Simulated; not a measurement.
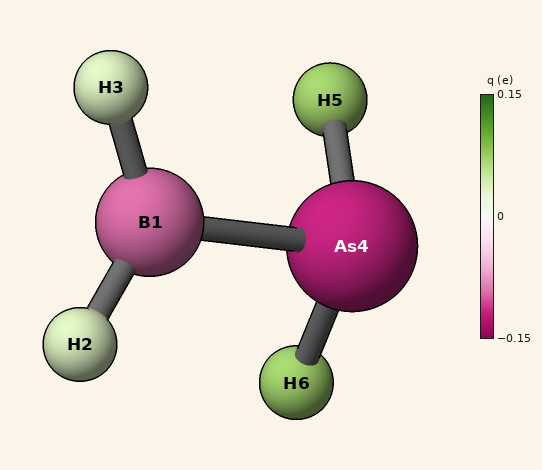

Atoms are coloured by their Mulliken charges. The computed structure is the end point of a PBE0-D4/def2-TZVP optimisation. Level of theory: RKS PBE0-D4/def2-TZVP.

Q: Which atom carries the highest charge (most positive or least negative)?

A: H5, H6 (0.07 e).

Q: And the lowest?

A: As4 (−0.12 e).

Give the Mulliken charges atom by atom.

```json
{"atom": "B1", "value (e)": "−0.09"}
{"atom": "H2", "value (e)": "0.04"}
{"atom": "H3", "value (e)": "0.04"}
{"atom": "As4", "value (e)": "−0.12"}
{"atom": "H5", "value (e)": "0.07"}
{"atom": "H6", "value (e)": "0.07"}
```

Mulliken values depend strongly on the basis set and can even reverse the polarity of a bond.

Cost: a run of the PBE0-D4/def2-TZVP relaxation behind this (6 atoms in its input) took 1.9 s on 8 threads of Intel Xeon 6975P-C. The host was shared with other jobs. The program was a development build.
